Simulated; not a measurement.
A series of calculations on SnSiH6 and related structures

**1. Relaxation**

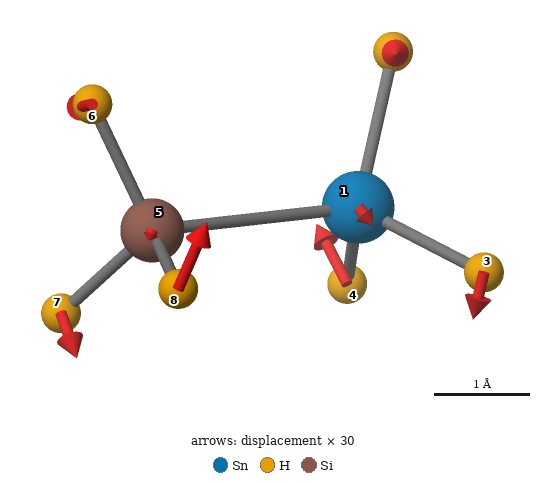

A relaxation of SnSiH$_{6}$. The starting structure is drawn; red arrows show the displacements, magnified 30 times. The two geometries are superimposed by the best rigid fit.

Style: ball-and-stick. Shown from a free direction.

It is one of the separated products of a reaction.

Level of theory: RKS PBE0-D4/def2-TZVP.

Input
```yaml
crystal:
  periodic: [false, false, false]
  atoms:
    - {symbol: Sn, position_ang: [-1.242180, -0.671704, -0.823789]}
    - {symbol: H, position_ang: [-0.330445, -1.200042, -2.166086]}
    - {symbol: H, position_ang: [-2.659284, -1.629857, -0.746654]}
    - {symbol: H, position_ang: [-1.735379, 0.938583, -1.115782]}
    - {symbol: Si, position_ang: [0.100543, -0.844231, 1.350624]}
    - {symbol: H, position_ang: [1.489607, -1.293053, 1.073128]}
    - {symbol: H, position_ang: [0.151762, 0.478266, 2.029626]}
    - {symbol: H, position_ang: [-0.532376, -1.817382, 2.282332]}
basis:
  gaussian: {orbitals: def2-TZVP}
hamiltonian: {xc: pbe0, dispersion: d4}
relax: {f_tol: 0.005, max_steps: 200}
```

Command:
```bash
dft run in.yaml --threads 4 --pin off --events-out ev --progress --plain --max-ram 9574MiB
```

Question: Which element moves most?

Answer: Hydrogen: up to 0.027 Å, against 0.008 Å for tin.

Question: What did the optimiser do to the structure, and how much energy did it gain?

Answer: H8 moves most after the best rigid fit: 0.027 Å. By element the largest moves are H 0.027 Å, Sn 0.008 Å, Si 0.004 Å. Near-neighbour distances that change, for instance: Sn1–Si5 2.561 → 2.567 Å. Over 3 geometry steps the energy falls by 0.001 eV. Largest force component: 0.13 eV/Å at the start, 0.0021 eV/Å at the end. The run took 13 s on 4 threads of Intel Xeon @ 2.50GHz, with other jobs on the host.

**2. Relaxation**

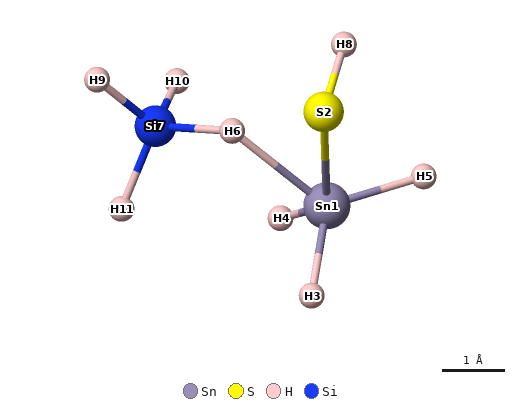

SnSiH8S (started from a transition state, displaced along its imaginary mode), before the relaxation. Style: ball-and-stick. Shown from a free direction.

Computed with RKS PBE0-D4/def2-TZVP.

The input:
```yaml
crystal:
  periodic: [false, false, false]
  atoms:
    - {symbol: Sn, position_ang: [-0.794611, -0.081597, -1.234007]}
    - {symbol: S, position_ang: [1.393121, 1.377897, -1.420766]}
    - {symbol: H, position_ang: [-0.202132, -1.342976, -2.234807]}
    - {symbol: H, position_ang: [-1.892938, -0.825486, -0.048061]}
    - {symbol: H, position_ang: [-1.730802, 1.135534, -1.923927]}
    - {symbol: H, position_ang: [0.785794, 0.165868, 0.130413]}
    - {symbol: Si, position_ang: [0.446600, -0.558244, 1.548485]}
    - {symbol: H, position_ang: [0.796086, 2.390926, -0.724835]}
    - {symbol: H, position_ang: [1.736001, -0.363433, 2.220995]}
    - {symbol: H, position_ang: [-0.676383, 0.112173, 2.287588]}
    - {symbol: H, position_ang: [0.139165, -2.010662, 1.398922]}
basis:
  gaussian: {orbitals: def2-TZVP}
hamiltonian: {xc: pbe0, dispersion: d4}
relax: {f_tol: 0.005, max_steps: 200}
```

Run as
```bash
dft run in.yaml --threads 4 --pin off --events-out ev --progress --plain --max-ram 9574MiB
```

Q: Predict the outcome.

A: The largest move after the best rigid fit is that of H6, 1.81 Å. By element the largest moves are H 1.81 Å, Sn 0.74 Å, S 0.66 Å, Si 0.56 Å. Some distances before and after: S2–H6 2.060 → 3.464 Å, Sn1–H6 2.103 → 3.418 Å, Sn1–Si7 3.084 → 4.253 Å, Sn1–S2 2.637 → 2.408 Å. Bonds break, among them: Sn1–H6 (2.10 → 3.42 Å). Bond angles that change, for instance: S2–Sn1–H4 142.3° → 109.2°, S2–Sn1–H5 91.8° → 109.1°, H6–Si7–H9 99.0° → 110.1°. The energy falls by 1.698 eV in 79 accepted moves (88 points after the start). The largest force component goes from 1.6 to 0.0018 eV/Å. The line search rejected the trial steps at points 23, 25, 38, 39, 50, 54, 66, 67 and more of the run, counted from 0. The forces were under the threshold at step 17 (counted from 0), but the run went on from there.

Final geometry:

```xyz
11

Sn   -0.9544    0.3194   -1.8393
S     0.9419    1.5098   -0.9531
H    -0.2908   -1.0658   -2.5683
H    -2.0102   -0.0823   -0.5630
H    -1.7501    1.3054   -2.9812
H     0.5628   -1.5826    0.5613
Si    0.7783   -0.8821    1.8538
H     0.1933    2.4709   -0.3874
H     2.1320   -0.2793    1.8881
H    -0.2597    0.1628    2.0350
H     0.6569   -1.8761    2.9541
```

After the run, drawn alike:

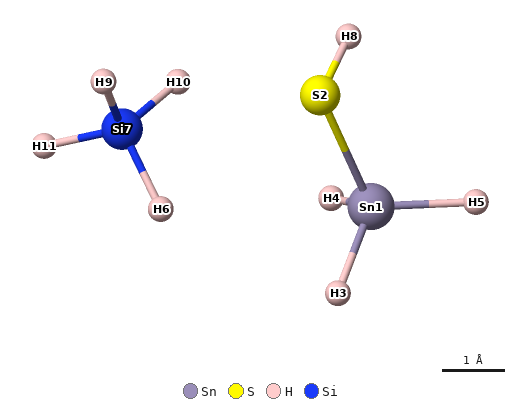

**3. Reaction**

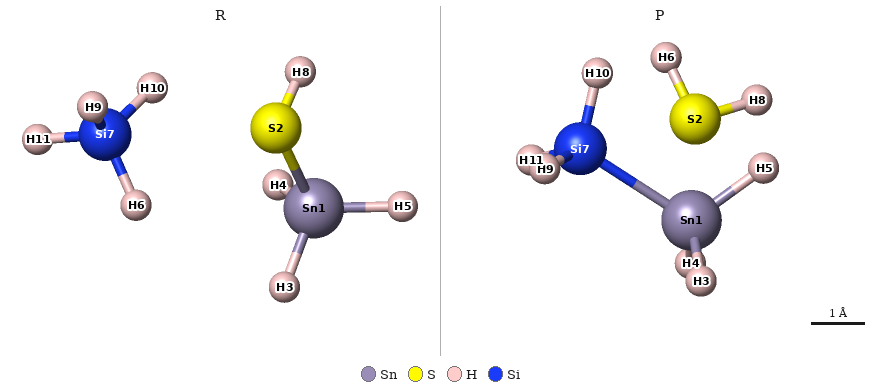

Reactant (R) and product (P) of one elementary step of SnSiH₈S. A ball-and-stick model, seen from a free direction.

Stationary points at PBE0-D4/def2-TZVP, single-point energies with PBE-QIDH, BLYP-D4, r2SCAN-D4, RPA@PBE, B3LYP-D4, CCSD(T) (def2-TZVPP where no basis is named). The energies are electronic, without zero-point or thermal terms, and both ends are the minima reached downhill from the saddle, with any fragments still in contact. Elements past krypton carry the basis set's effective core potentials.

**Predict the saddle point between them and the barrier.**

Counted by bonded pieces, R holds SiH₄ + SnH₄S and P holds H₂S + SiSnH₆. From R over the saddle to P, bonds form: Sn1–Si7 (4.25 → 2.91 → 2.56 Å), S2–H6 (3.46 → 1.70 → 1.34 Å). Bonds break: Sn1–S2 (2.41 → 2.77 → 3.82 Å), H6–Si7 (1.49 → 1.84 → 3.59 Å). The saddle has one imaginary mode, 1267i cm⁻¹. With PBE-QIDH the barrier is 2.50 eV from R and 2.19 eV from P, and P lies 0.31 eV above R.

```tsv
level	barrier from R (eV)	barrier from P (eV)	P less R (eV)
PBE-QIDH	2.50	2.19	0.31
BLYP-D4	2.19	1.86	0.32
r2SCAN-D4	2.19	1.88	0.31
RPA@PBE	2.56	2.23	0.33
B3LYP-D4	2.41	2.08	0.33
CCSD(T)	2.60	2.28	0.31
```

The saddle point in the same view, with dashed sticks for the bonds that form or break:

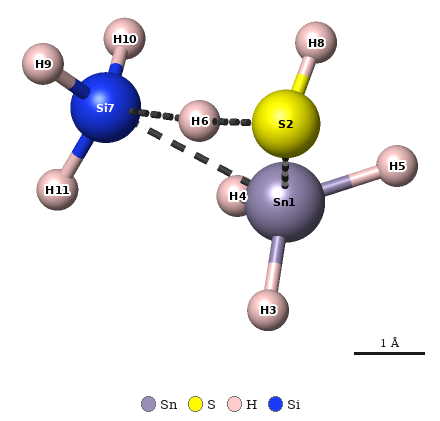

Limits of the set-up: the start holds two separate molecules, 3.1 Å apart at their closest, whose relative position is a soft coordinate.
